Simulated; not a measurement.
**Run report: C18N, geometry relaxation (part 3 of 3)**

The same run, continued: C18N (slab, 19 atoms in the cell); DFT LDA, scalar-relativistic, plane waves, PAW, spin-polarised; cutoff 420 eV, 2×2×1 k-mesh, Gaussian smearing of 0.02 eV, collinear spins. It belongs to a series of runs on one base structure; here: end point A relaxed.

Geometry of the input (Å; fractional positions):
```
7.3980  0.0000  0.0000
-3.6990  6.4069  0.0000
0.0000  0.0000  13.0000
C  0.0000  0.0000  0.0769
C  0.2222  0.1111  0.0769
C  0.0000  0.3333  0.0769
C  0.2222  0.4444  0.0769
C  -0.0000  0.6667  0.0769
C  0.2222  0.7778  0.0769
C  0.3333  0.0000  0.0769
C  0.5556  0.1111  0.0769
C  0.3333  0.3333  0.0769
C  0.5556  0.4444  0.0769
C  0.3333  0.6667  0.0769
C  0.5556  0.7778  0.0769
C  0.6667  0.0000  0.0769
C  0.8889  0.1111  0.0769
C  0.6667  0.3333  0.0769
C  0.8889  0.4444  0.0769
C  0.6667  0.6667  0.0769
C  0.8889  0.7778  0.0769
N  0.1503  0.5112  0.1708
```

### Trajectory as extended XYZ, continued
```
19
Lattice="7.3980 0.0000 0.0000 -3.6990 6.4069 0.0000 0.0000 0.0000 13.0000" Properties=species:S:1:pos:R:3:forces:R:3 step=3 energy=-4741.39262
C    -0.0218    0.0159    0.9991   -0.1946   0.0016   0.0451
C     1.2290    0.7170    0.9665    0.0582   0.1063  -0.1427
C    -1.2608    2.1722    1.0669   -0.0972   0.4527   0.4886
C     0.0258    2.8363    1.0130    0.0072   0.1032   0.4694
C    -2.5093    4.2966    0.9014    0.1019  -0.1212  -0.2004
C    -1.2805    5.0018    0.9252    0.1497  -0.0470   0.0207
C     2.4568    0.0029    0.9654    0.0262   0.0858  -0.0411
C     3.6843    0.7215    1.0044   -0.0800   0.0147  -0.0084
C     1.2703    2.1146    0.9429    0.0695  -0.0675  -0.2645
C     2.4603    2.8499    0.9663   -0.0389  -0.0803  -0.1626
C    -0.0429    4.2797    1.0488   -0.2534   0.1178   0.0488
C     1.2196    4.9952    1.0626   -0.0691   0.0193   0.0821
C     4.9217    0.0072    1.0527    0.0956  -0.0328   0.0608
C     6.1496    0.7167    1.0679   -0.0039  -0.0357   0.1226
C     3.6920    2.1447    0.9645   -0.0365  -0.0143  -0.0713
C     4.8910    2.8826    0.9231    0.0039  -0.0395  -0.0200
C     2.4417    4.2825    0.9978   -0.0454   0.1394   0.0412
C     3.6693    5.0004    0.9583   -0.3508   0.1894  -0.0358
N    -0.4841    3.0854    2.3934    0.6578  -0.7915  -0.4331
19
Lattice="7.3980 0.0000 0.0000 -3.6990 6.4069 0.0000 0.0000 0.0000 13.0000" Properties=species:S:1:pos:R:3:forces:R:3 step=4 energy=-4741.62702
C    -0.0355    0.0293    0.9883   -0.0273   0.0780  -0.0210
C     1.2260    0.7242    0.8628    0.0195   0.0481   0.2112
C    -1.2603    2.1883    1.1668    0.1499   0.4535   1.0884
C     0.0406    2.8387    1.0314    0.1017   0.5145   0.4337
C    -2.5147    4.3054    0.9006   -0.0301  -0.2626   0.1327
C    -1.2819    5.0054    0.9670    0.3762  -0.1489   0.0049
C     2.4553    0.0106    0.9257    0.0684   0.1467   0.1036
C     3.6792    0.7332    1.0038   -0.1003  -0.1020  -0.0064
C     1.2765    2.1181    0.8144   -0.2979   0.0479   0.0775
C     2.4594    2.8603    0.8492    0.0881   0.0880   0.1877
C    -0.0506    4.2882    1.1052    0.2577   0.3282  -0.6504
C     1.2084    5.0073    1.1141   -0.2706  -0.1582  -0.1777
C     4.9160    0.0191    1.1284    0.0078   0.0277  -0.1502
C     6.1430    0.7258    1.1410    0.2032  -0.0768  -0.2200
C     3.6919    2.1559    0.9189   -0.0543   0.0981   0.0244
C     4.8907    2.8960    0.9677   -0.1348   0.1224  -0.2709
C     2.4290    4.2979    0.9698    0.1361  -0.1260   0.0087
C     3.6519    5.0170    0.9326   -0.0847  -0.0922   0.0882
N    -0.4133    2.9025    2.4323   -0.4087  -0.9863  -0.8647
19
Lattice="7.3980 0.0000 0.0000 -3.6990 6.4069 0.0000 0.0000 0.0000 13.0000" Properties=species:S:1:pos:R:3:forces:R:3 step=5 energy=-4741.86914
C    -0.0420    0.0414    0.9846    0.1130   0.1907   0.0045
C     1.2261    0.7344    0.8183   -0.0222  -0.1265   0.3483
C    -1.2590    2.2042    1.2614   -0.0325  -0.2503   0.8664
C     0.0518    2.8452    1.0571    0.1989   0.8540   0.5739
C    -2.5156    4.3127    0.9110   -0.1006  -0.3168   0.2511
C    -1.2754    5.0115    0.9873    0.5341  -0.2343   0.0816
C     2.4571    0.0216    0.9092    0.0867   0.1851   0.1543
C     3.6777    0.7452    0.9992   -0.0535  -0.2118   0.0021
C     1.2790    2.1249    0.7467   -0.6308   0.2069   0.4325
C     2.4594    2.8710    0.7886    0.2166   0.2620   0.3201
C    -0.0494    4.3019    1.1103    0.6598   0.6930  -1.1585
C     1.2016    5.0192    1.1166   -0.3965  -0.2518  -0.3876
C     4.9155    0.0309    1.1506   -0.1642   0.0859  -0.2295
C     6.1421    0.7351    1.1783    0.2857  -0.1532  -0.5869
C     3.6918    2.1691    0.8956    0.0229   0.1272   0.0494
C     4.8911    2.9090    0.9976   -0.3218   0.2507  -0.2300
C     2.4241    4.3100    0.9493    0.2909  -0.2753  -0.0171
C     3.6430    5.0294    0.9238    0.0697  -0.2855   0.1025
N    -0.4069    2.7066    2.4345   -0.7562  -0.7498  -0.5770
19
Lattice="7.3980 0.0000 0.0000 -3.6990 6.4069 0.0000 0.0000 0.0000 13.0000" Properties=species:S:1:pos:R:3:forces:R:3 step=6 energy=-4742.51724
C    -0.0212    0.0404    0.9858    0.1277   0.0724  -0.0435
C     1.2320    0.7526    0.9411   -0.1459  -0.2221   0.0683
C    -1.2974    2.1821    1.2908    0.4688  -0.7068  -0.2480
C     0.0439    2.9028    1.1955   -0.1027   0.0969  -0.0220
C    -2.4942    4.3024    0.9482    0.3035   0.4843   0.0113
C    -1.2344    5.0138    0.9643   -0.4212   0.0957  -0.0890
C     2.4672    0.0362    0.9575   -0.0746   0.0207  -0.1351
C     3.6814    0.7481    0.9688    0.2041  -0.0442   0.0335
C     1.2546    2.1540    0.9065    0.1041   0.0434   0.3327
C     2.4576    2.8834    0.8914   -0.1680  -0.1463  -0.2209
C    -0.0077    4.3342    0.9433    0.0483   0.1769   0.4013
C     1.2153    5.0256    0.9592    0.2474  -0.0721  -0.3293
C     4.9248    0.0361    1.0025   -0.0471   0.2247  -0.3902
C     6.1529    0.7292    1.0414   -0.3224  -0.0432   0.1017
C     3.6828    2.1780    0.9130    0.0206  -0.1662  -0.0719
C     4.8779    2.9085    0.9624    0.2116  -0.2378   0.5021
C     2.4550    4.3077    0.9426   -0.0502   0.2994   0.0189
C     3.6724    5.0188    0.9533   -0.0506   0.0660  -0.0626
N    -0.5511    2.5692    2.4524   -0.3534   0.0588   0.1436
19
Lattice="7.3980 0.0000 0.0000 -3.6990 6.4069 0.0000 0.0000 0.0000 13.0000" Properties=species:S:1:pos:R:3:forces:R:3 step=7 energy=-4742.60927
C    -0.0164    0.0413    0.9711   -0.0941  -0.0321   0.0341
C     1.2276    0.7549    0.9693    0.0800   0.0296  -0.0230
C    -1.2853    2.1516    1.2943   -0.1360  -0.0068   0.0162
C     0.0432    2.9126    1.2737   -0.0272   0.1130   0.0925
C    -2.4816    4.3114    0.9713   -0.1238  -0.2798   0.0426
C    -1.2406    5.0237    0.9782    0.2258   0.1193  -0.0133
C     2.4642    0.0449    0.9358    0.0515  -0.0295   0.0055
C     3.6868    0.7501    0.9235   -0.1620  -0.1100  -0.0418
C     1.2573    2.1605    0.9787   -0.0779   0.0561   0.0060
C     2.4574    2.8828    0.8860    0.0883   0.1088   0.0987
C    -0.0056    4.3454    0.9994    0.0326   0.0019  -0.1764
C     1.2225    5.0267    0.8959   -0.1715  -0.0057   0.0682
C     4.9241    0.0404    0.9038    0.0487  -0.0171   0.0879
C     6.1490    0.7210    1.0051    0.1084  -0.0098  -0.1090
C     3.6901    2.1763    0.9043    0.0154   0.1592   0.0014
C     4.8924    2.8996    1.0036   -0.0368   0.1879  -0.1007
C     2.4582    4.3163    0.9034    0.1359  -0.1168   0.0042
C     3.6786    5.0229    0.9260    0.0250  -0.1133   0.0037
N    -0.6101    2.5408    2.4966    0.0187  -0.0546   0.0026
19
Lattice="7.3980 0.0000 0.0000 -3.6990 6.4069 0.0000 0.0000 0.0000 13.0000" Properties=species:S:1:pos:R:3:forces:R:3 step=8 energy=-4742.61614
C    -0.0155    0.0392    0.9696    0.0180  -0.0025   0.0059
C     1.2289    0.7572    0.9696   -0.0102  -0.0111   0.0011
C    -1.2890    2.1504    1.2863    0.0161  -0.0190  -0.0035
C     0.0401    2.9155    1.2817   -0.0436   0.0369  -0.0070
C    -2.4803    4.3076    0.9695    0.0468   0.0322   0.0023
C    -1.2351    5.0259    0.9697   -0.0444  -0.0144   0.0009
C     2.4659    0.0456    0.9329   -0.0201   0.0025  -0.0078
C     3.6854    0.7500    0.9188    0.0141   0.0376  -0.0022
C     1.2550    2.1635    0.9900    0.0396  -0.0091  -0.0058
C     2.4583    2.8859    0.9030   -0.0235  -0.0030  -0.0142
C    -0.0043    4.3456    0.9896   -0.0013  -0.0248   0.0115
C     1.2219    5.0264    0.9025    0.0344   0.0111   0.0015
C     4.9248    0.0396    0.9048   -0.0033  -0.0227  -0.0069
C     6.1517    0.7199    0.9936    0.0034   0.0256   0.0064
C     3.6891    2.1800    0.9033    0.0103  -0.0423   0.0149
C     4.8918    2.9019    0.9925    0.0208  -0.0216   0.0068
C     2.4616    4.3147    0.9165   -0.0146   0.0138   0.0036
C     3.6816    5.0189    0.9311   -0.0109   0.0254   0.0014
N    -0.6203    2.5353    2.4949   -0.0318  -0.0144  -0.0097
19
Lattice="7.3980 0.0000 0.0000 -3.6990 6.4069 0.0000 0.0000 0.0000 13.0000" Properties=species:S:1:pos:R:3:forces:R:3 step=9 energy=-4742.61639
C    -0.0149    0.0395    0.9701   -0.0007  -0.0002   0.0010
C     1.2290    0.7575    0.9701    0.0042  -0.0046  -0.0027
C    -1.2889    2.1497    1.2836   -0.0005  -0.0018  -0.0030
C     0.0388    2.9161    1.2822    0.0061  -0.0053   0.0021
C    -2.4794    4.3080    0.9699   -0.0025  -0.0031   0.0003
C    -1.2356    5.0260    0.9703    0.0078   0.0054  -0.0024
C     2.4657    0.0460    0.9327   -0.0005  -0.0014  -0.0007
C     3.6858    0.7503    0.9184   -0.0026   0.0036  -0.0011
C     1.2555    2.1638    0.9906   -0.0061   0.0065   0.0050
C     2.4583    2.8860    0.9031    0.0008  -0.0003  -0.0007
C    -0.0043    4.3456    0.9912   -0.0009   0.0083  -0.0015
C     1.2225    5.0264    0.9034   -0.0038  -0.0031  -0.0011
C     4.9252    0.0392    0.9039    0.0048   0.0027   0.0019
C     6.1521    0.7200    0.9922   -0.0019  -0.0058  -0.0042
C     3.6896    2.1794    0.9038    0.0003   0.0031  -0.0015
C     4.8926    2.9016    0.9916   -0.0055   0.0003   0.0020
C     2.4619    4.3151    0.9172    0.0022  -0.0031   0.0018
C     3.6819    5.0196    0.9318    0.0000  -0.0010   0.0029
N    -0.6241    2.5333    2.4939   -0.0014  -0.0002   0.0018
```

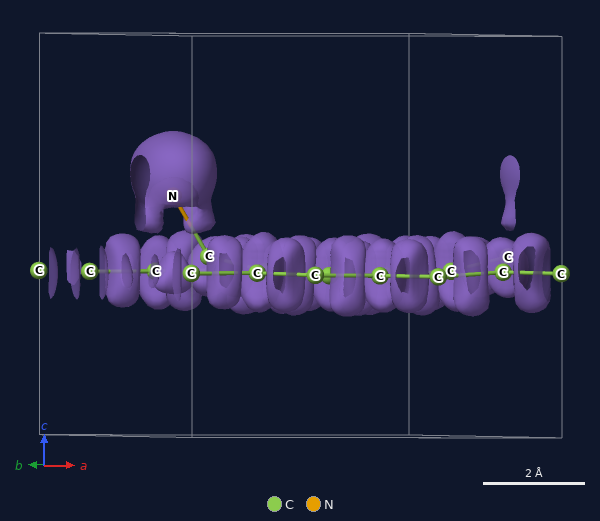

**Figure 1.** Isosurface of the electron localisation function at 0.75 (purple), seen at an oblique angle. Core shells and regions of very low density are left out. Sticks mark near contacts. Along the contacts the grid gives the following. C–C (1.41 Å): the ELF peaks at about 0.95 between the atoms, which marks a shared electron pair. In a PAW calculation such maps are meaningful between the atoms, not at the nuclei.

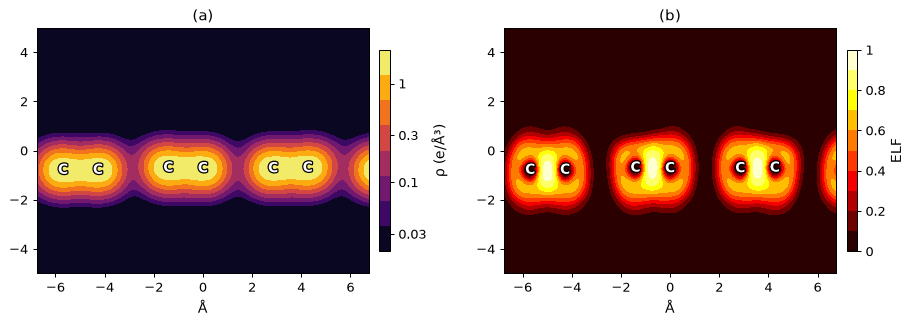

**Figure 2.** (a) valence pseudo-density; (b) ELF on the (110) plane of the calculation cell, a cut from vacuum to vacuum. The density dies away to nearly zero in the vacuum.

### Summary

```json
{"quantity": "outcome", "value": "converged"}
{"quantity": "electrons treated", "value": "77"}
{"quantity": "free energy", "value": "−4742.6164 eV"}
{"quantity": "Fermi energy", "value": "−2.150 eV"}
{"quantity": "net moment of the cell", "value": "0.50 μB"}
{"quantity": "integrated absolute moment", "value": "0.63 μB"}
{"quantity": "final volume", "value": "616.17 Å³"}
{"quantity": "largest force (length of the vector) at the end", "value": "0.010 eV/Å"}
{"quantity": "wall time", "value": "1.7 min (CPU time 3.3 min)"}
{"quantity": "peak memory", "value": "0.98 GiB"}
```

### Notes

The program warns: the exchange-correlation potential is rough where the density is thin. The k-point mesh may be coarse for a cell of this size, so the results may not be converged.

Hardware: 2 threads of Intel Xeon Platinum 8259CL (Skylake/Cascade Lake). The host was shared, and the program was a development build.
